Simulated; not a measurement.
# Simulated STM of Ag(310), part 3 of 3

Wanted: filled- and empty-state images of Ag(310).

Plane-wave DFT, PBE-D3(BJ), built-in PAW (the session's first sound run).

So far, work function, upper face (eV): step 2 (relaxing the slab, PBE D3(BJ)) 4.20; step 3 (images and spectra, PBE D3(BJ)) 4.20; step 4 (another functional: hamiltonian.xc = "lda") 4.61.

## 5. Another functional: hamiltonian.xc = "r2scan"

This step: plane-wave DFT, r2SCAN, built-in PAW; Tersoff-Hamann images, but for the change named below.

The geometry is kept and the functional is r2SCAN; other changes against the main runs: but for the change named below files, cutoff 420 → 500 and no dispersion term, which doesn't act on the electrons.

input.yaml

```yaml
crystal:
  lattice:
    - [4.09, 0.0, 0.0]
    - [0.0, 6.46685782, 0.0]
    - [0.0, 0.0, 25.4069151596]
  atoms:
    - { symbol: Ag, position: [0.5, 0.9, 0.3345545867] }
    - { symbol: Ag, position: [0.0, 0.2, 0.3600077272] }
    - { symbol: Ag, position: [0.5, 0.5, 0.3854608677] }
    - { symbol: Ag, position: [0.0, 0.8, 0.4109140082] }
    - { symbol: Ag, position: [0.5, 0.1009895175, 0.4357177281] }
    - { symbol: Ag, position: [0.0, 0.4010891289, 0.4615919619] }
    - { symbol: Ag, position: [0.5, 0.7023968896, 0.4878749304] }
    - { symbol: Ag, position: [0.0, -0.0015118522, 0.5130824254] }
    - { symbol: Ag, position: [0.5, 0.2960738873, 0.5376329676] }
    - { symbol: Ag, position: [0.0, 0.5958437164, 0.5628844825] }
    - { symbol: Ag, position: [0.5, 0.9054682188, 0.591226238] }
    - { symbol: Ag, position: [0.0, 0.1993074931, 0.6162003593] }
    - { symbol: Ag, position: [0.5, 0.494431594, 0.6385127981] }
    - { symbol: Ag, position: [0.0, 0.7911964958, 0.6616540417] }
kpoints:
  mp_grid: { grid: [14, 10, 1] }
hamiltonian:
  xc: r2scan
scf:
  occupations: { method: fermi_dirac, width: 0.05 }
  convergence: { dr2_threshold: 1.0e-09 }
  n_extra_bands: 28
efield:
  axis: 3
  dipole_correction: true
  ramp_position: 0.97
  ramp_width: 0.06
output:
  band_densities: [{ e_range: [-0.4, 0] }, { e_range: [0, 0.4] }]
  write_potential: true
  write_density: true
  volumetric_format: npy
```

Run with:

```sh
dft run input.yaml --threads 4 --pin off --max-ram 12288MiB --backend cpu --events-out ev --progress --plain --runs-dir out
```

Numbers of over 12 decimals in the logs are rounded to 6 here.

What it wrote:

```text
[...]
Crystal: 14 atoms, lattice volume = 671.999 Å³
Basis set: ecut = 500 eV, 17049 PW (Γ), exchange–correlation on 120×192×768 points (64 copies of the dense FFT grid, shifted against one another)
Bands: 161, of which v1, the nominal top of the filled ones, is band 133 counted from 1 (132 counted from 0)
Symmetry: 2 space group operations
[...]
k-points: 48 of 140 (time reversal used)
[...]
SCF iter   1: F=—  HF=-106451.602342 eV  |F-HF|=—  |Δ(HF+E_count)|=         —  Δρ=6.64e-3  dr2=2.84e-1  dr2_τ=9.73e-3  ethr=1.77e-3  p=-0.008 e·Å  D=-2.04e-3 V/Å  ΔV_dip=0.05 eV  dr2_dipole=1.12e-5  V_vac-E_F(+/−)=4.16/4.11 eV  ⟨swp⟩=6.4  Hψ=30702  notcnv=0  defer=510
[...]
SCF iter  12: F=-106451.567763 eV  HF=-106451.567763 eV  |F-HF|=1.02e-9  |Δ(HF+E_count)|=  6.98e-10  Δρ=2.08e-7  dr2=9.41e-10  dr2_τ=1.43e-11  ethr=1.00e-12  p=-0.007 e·Å  D=-1.78e-3 V/Å  ΔV_dip=0.05 eV  dr2_dipole=4.01e-11  V_vac-E_F(+/−)=4.14/4.10 eV  ⟨swp⟩=4.9  Hψ=22141  notcnv=0
SCF 1 converged in 12 iterations: F = -106451.567763 eV  dr2 = 9.41e-10
[...]
SCF converged after 12 iterations
an eigenvalue changed by more than its tolerance at an iteration that met the thresholds in force, so the SCF went on 2 times, its first undamped step at iteration 11: the last check found none over its tolerance
Free energy (F): -106451.567763 eV
[...]
Internal energy: -106451.537297 eV  (E = F + TS)
E sigma→0 (E₀):  -106451.552530 eV
Entropy (-TS):   -0.030466 eV (-2.176 meV/atom)
Fermi energy:    3.521573 eV
Dipole field:    D = -0.001773 V/Å  (p = -0.006586 e·Å, saw-weighted, corrected)
Work function:   Φ+ = 4.1448 eV   Φ− = 4.0997 eV
[...]
--- Band table (eV; the first three rows and the last of 48) ---
  k-point 0: bands = [... 129 lower, 1.7141, 1.7187, 2.3928, 3.0083, 3.0615, 4.3723, 4.8229, 5.0341, ... 24 higher]
  k-point 1: bands = [... 129 lower, 1.0272, 2.1324, 2.4988, 2.6604, 3.8161, 3.9768, 4.6759, 5.6567, ... 24 higher]
  k-point 2: bands = [... 129 lower, 0.7516, 1.5580, 2.5995, 3.3374, 3.5050, 4.5952, 4.8381, 5.4229, ... 24 higher]
  k-point 47: bands = [... 129 lower, 1.4924, 2.2364, 2.2554, 2.4603, 2.4737, 3.6646, 3.6784, 4.4125, ... 24 higher]
--- Band densities, each state counted as filled ---
  window                                       electrons  max residual (eV)  cut levels
  e_range: [-0.4, 0]                            1.685714             1.1e-6           0
  e_range: [0, 0.4]                             1.614286             3.8e-6           0
```

Run time: 17 min. Hardware: 4 threads of Arm Neoverse N1, shared host; peak memory 8.1 GiB; 69 min of CPU time.

Numbers from this step:

- energy at zero smearing: -106451.5525 eV
- work function, upper face: 4.145 eV
- work function, lower face: 4.100 eV
- dipole along the normal: -0.006586 e·Å
- decay constant at -0.4 V: 1.132 Å⁻¹
- decay constant at +0.4 V: 1.127 Å⁻¹
- step between the vacuum levels: 0.04506 eV

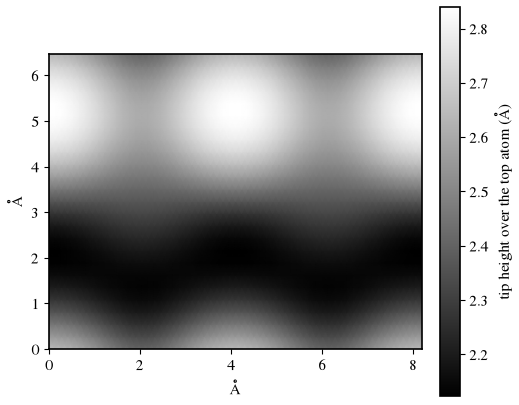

Tip height over the top atom over a1 and a2. Constant current at the density 2.091e-04 e/Å^3, sample bias -0.4 V. The cell is repeated, with its origin at the lower left corner.

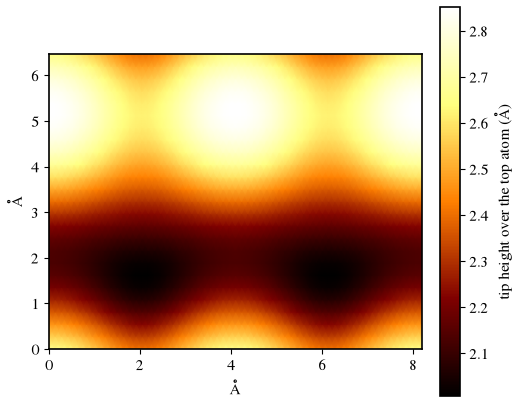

Tip height over the top atom over a1 and a2. Constant current at the density 1.811e-04 e/Å^3, sample bias +0.4 V. The cell is repeated, with its origin at the lower left corner.

The work function comes to 4.14 eV, -0.06 eV from the first level.

## 6. The same run with other settings

This step: plane-wave DFT, PBE-D3(BJ), built-in PAW; Tersoff-Hamann images.

A run with a changed input: it repeats the earlier run that gave the images with kpoints.mp_grid.grid from [14, 10, 1] to [4, 3, 1]; its output block differs too.

Changes to input.yaml since step 5:

```diff
@@ -21,5 +21,6 @@
 kpoints:
-  mp_grid: { grid: [14, 10, 1] }
+  mp_grid: { grid: [4, 3, 1] }
 hamiltonian:
-  xc: r2scan
+  xc: pbe
+  dispersion: d3bj
 scf:
```

What it wrote:

```text
[...]
Crystal: 14 atoms, lattice volume = 671.999 Å³
Basis set: ecut = 420 eV, 13113 PW (Γ)
Bands: 161, of which v1, the nominal top of the filled ones, is band 133 counted from 1 (132 counted from 0)
Symmetry: 2 space group operations
[...]
k-points: 6 of 12 (time reversal used)
[...]
SCF iter   1: F=—  HF=-106270.704512 eV  |F-HF|=—  |Δ(HF+E_count)|=         —  Δρ=1.14e-3  dr2=5.44e-2  ethr=1.77e-3  p=-0.008 e·Å  D=-2.04e-3 V/Å  ΔV_dip=0.05 eV  dr2_dipole=1.98e-4  V_vac-E_F(+/−)=4.07/4.02 eV  ⟨swp⟩=6.3  Hψ=3747  notcnv=0  defer=71
[...]
SCF iter  11: F=-106270.713745 eV  HF=-106270.713745 eV  |F-HF|=2.04e-10  |Δ(HF+E_count)|=  7.42e-10  Δρ=1.16e-7  dr2=1.24e-10  ethr=1.00e-12  p=-0.006 e·Å  D=-1.61e-3 V/Å  ΔV_dip=0.04 eV  dr2_dipole=4.20e-12  V_vac-E_F(+/−)=4.17/4.13 eV  ⟨swp⟩=3.0  Hψ=2118  notcnv=0
SCF 1 converged in 11 iterations: F = -106270.713745 eV  dr2 = 1.24e-10
[...]
SCF converged after 11 iterations
Free energy (F): -106270.713745 eV
[...]
Internal energy: -106270.669821 eV  (E = F + TS)
E sigma→0 (E₀):  -106270.691783 eV
Entropy (-TS):   -0.043924 eV (-3.137 meV/atom)
Fermi energy:    3.514534 eV
Dipole field:    D = -0.001611 V/Å  (p = -0.005982 e·Å, saw-weighted, corrected)
Work function:   Φ+ = 4.1740 eV   Φ− = 4.1331 eV
[...]
--- Band table (eV; the first three rows and the last of 6) ---
  k-point 0: bands = [... 129 lower, 1.7692, 1.7714, 2.4232, 3.0045, 3.0596, 4.3091, 4.7559, 4.9675, ... 24 higher]
  k-point 1: bands = [... 129 lower, 0.8951, 1.2270, 2.3521, 3.0827, 4.4317, 4.6315, 4.9544, 5.7748, ... 24 higher]
  k-point 2: bands = [... 129 lower, 2.4884, 2.4969, 3.0364, 3.2006, 3.6003, 3.6055, 4.5417, 5.0135, ... 24 higher]
  k-point 5: bands = [... 129 lower, 1.8585, 2.2531, 2.2572, 3.0154, 3.0326, 3.5545, 3.5706, 4.6577, ... 24 higher]
--- Band densities, each state counted as filled ---
  window                                       electrons  max residual (eV)  cut levels
  e_range: [-0.4, 0]                            0.666667             2.1e-6           0
  e_range: [0, 0.4]                             3.000000             4.5e-5           0
```

Elapsed: 55 s, on 4 threads; peak memory 2.3 GiB.

| quantity | this run | earlier run | difference |
| --- | --- | --- | --- |
| work function, upper face (eV) | 4.174 | 4.202 | -0.028 |
| work function, lower face (eV) | 4.133 | 4.160 | -0.027 |
| dipole along the normal (e·Å) | -0.005982 | -0.006143 | 1.6e-4 |
| decay constant at -0.4 V (Å⁻¹) | 1.131 | 1.113 | 0.019 |
| corrugation at -0.4 V, setpoint from 2.5 Å (Å) | 1.015 | 0.7941 | 0.22 |
| decay constant at +0.4 V (Å⁻¹) | 1.100 | 1.110 | -0.0098 |
| corrugation at +0.4 V, setpoint from 2.5 Å (Å) | 0.7712 | 0.9296 | -0.16 |

What moves beyond 0.01 in its unit (for the dipole 0.5 % and 5e-5 e·Å, for corrugations under 0.1 Å a tenth of their size): corrugation at -0.4 V, setpoint from 2.5 Å (+0.221 Å), corrugation at +0.4 V, setpoint from 2.5 Å (-0.158 Å), dipole along the normal (+0.000161 e·Å), work function, upper face (-0.0284 eV) and work function, lower face (-0.0273 eV), among others.

The change shows in the results, which are not taken further.

## 7. Varying the input

An input spoilt on purpose, to show how the run answers: it repeats the earlier run that gave the images with efield.ramp_width from 0.06 to 0.9, and scf.max_iter set to 60; its output block differs too.

Changes to input.yaml since step 6:

```diff
@@ -21,3 +21,3 @@
 kpoints:
-  mp_grid: { grid: [4, 3, 1] }
+  mp_grid: { grid: [14, 10, 1] }
 hamiltonian:
@@ -29,2 +29,3 @@
   n_extra_bands: 28
+  max_iter: 60
 efield:
@@ -33,3 +34,3 @@
   ramp_position: 0.97
-  ramp_width: 0.06
+  ramp_width: 0.9
 output:
```

What it wrote:

```text
scf.n_extra_bands = 28 over 133 filled bands (N_el = 266.0): the run solves 161 bands
Engine: dft, aarch64-unknown-linux-gnu
Pseudopotentials: kind: paw
Pseudopotential: Ag, paw, valence charge 19, recommended cutoff 420 eV (normal), Ag.paw
Functional definition: PBE
  parameter kappa = 0.804
  parameter beta = 0.066725
  exchange = pbe_x(kappa = kappa, mu = beta*pi^2/3)
  correlation = pbe_c(beta = beta)
Crystal: 14 atoms, lattice volume = 671.999 Å³
Basis set: ecut = 420 eV, 13113 PW (Γ)
Bands: 161, of which v1, the nominal top of the filled ones, is band 133 counted from 1 (132 counted from 0)
Symmetry: 2 space group operations
Space group: Pm (ITA 6), of the structure as read, at distance tolerance 8.8e-5 Å
k-points: 48 of 140 (time reversal used)
Non-local potential: Ag, projectors of the file, l = 0: 3, l = 1: 2, l = 2: 2, l = 3: 1
PAW form: soft (Blöchl's): semilocal exchange-correlation on the pseudo side does not see the compensation charge
PAW one-centre angular grid: Ag, 590 points (default); XC on 64 Gauss nodes
Initial density: superposition of atomic densities (neutral atoms: chi_scale 0, normalization atom), corrected by the library's trained network
Initial wavefunctions: pseudopotential atomic-orbital guess
Functional: x = pbe(κ = 0.804, μ = 0.219515), c = pbe(β = 0.066725)
Error: efield: ion 0 (Ag) at fractional coordinate 0.3346 along the field axis lies inside the sawtooth ramp with 2 of the planes that the density is read on at each end, [0.9589, 0.8811] — the ramp must sit in vacuum (an ion there feels the fictitious reversed slope); set or move the ramp (efield.ramp_position / ramp_width) or move the geometry
```

Run time: 0.84 s. Hardware: 4 threads; peak memory 2.2 GiB.

The program refused the input before any cycle.

The program's message: “Error: efield: ion 0 (Ag) at fractional coordinate 0.3346 along the field axis lies inside the sawtooth ramp with 2 of the planes that the density is read on at each end, [0.9589, 0.8811] — the ramp m …”

The fault put into the input: a ramp so wide that it reaches the atoms.

## 8. What came out

```json
{
 "work function": "4.20 eV",
 "filled states, sample bias -0.05 V, setpoint the mean density at 2.5 Å": "corrugation 0.91 Å, highest over Ag",
 "filled states, sample bias -0.05 V, setpoint the mean density at 4 Å": "corrugation 0.52 Å, highest over Ag",
 "filled states, sample bias -0.4 V, setpoint the mean density at 2.5 Å": "corrugation 0.79 Å, highest over Ag",
 "filled states, sample bias -0.4 V, setpoint the mean density at 4 Å": "corrugation 0.52 Å, highest over Ag",
 "filled states, sample bias -1.2 V, setpoint the mean density at 2.5 Å": "corrugation 0.88 Å, highest over Ag",
 "filled states, sample bias -1.2 V, setpoint the mean density at 4 Å": "corrugation 0.52 Å, highest over Ag",
 "empty states, sample bias +0.05 V, setpoint the mean density at 2.5 Å": "corrugation 1.1 Å, highest over Ag",
 "empty states, sample bias +0.05 V, setpoint the mean density at 4 Å": "corrugation 0.72 Å, highest over Ag",
 "empty states, sample bias +0.4 V, setpoint the mean density at 2.5 Å": "corrugation 0.93 Å, highest over Ag",
 "empty states, sample bias +0.4 V, setpoint the mean density at 4 Å": "corrugation 0.65 Å, highest over Ag",
 "empty states, sample bias +1.2 V, setpoint the mean density at 2.5 Å": "corrugation 1.00 Å, highest over Ag",
 "empty states, sample bias +1.2 V, setpoint the mean density at 4 Å": "corrugation 0.61 Å, highest over Ag"
}
```

What this shows: The bright spots lie over Ag in the filled states and over Ag in the empty states, with corrugations from 0.52 to 1.1 Å. Between 3 and 5 Å the density falls as exp(−2κz) with κ from 0.98 to 1.13 Å⁻¹, so the current drops by a factor of 7.1 to 9.6 per ångström. On this stepped face the corrugation is mostly the profile of the step. Windows of 0.1 eV or less hold few states of the mesh, so their images are sensitive to sampling. The Tersoff-Hamann model takes an s-wave tip and leaves out forces between tip and sample. Images nearer than 3 Å are at the edge of what it can describe. The in-plane cell was held at the value typed in, not relaxed. Spin-orbit coupling is left out, which matters for the bands of elements this heavy.

[Logs are printed without paths, hosts, clocks, repeated set-up lines and the standing remarks that a program may print on its own settings, such as how far it seeks lower states.]

[Hosts, paths, dates, database ids (printed as entryN), source tags and the programs' standing remarks are cut or masked in the printed files.]
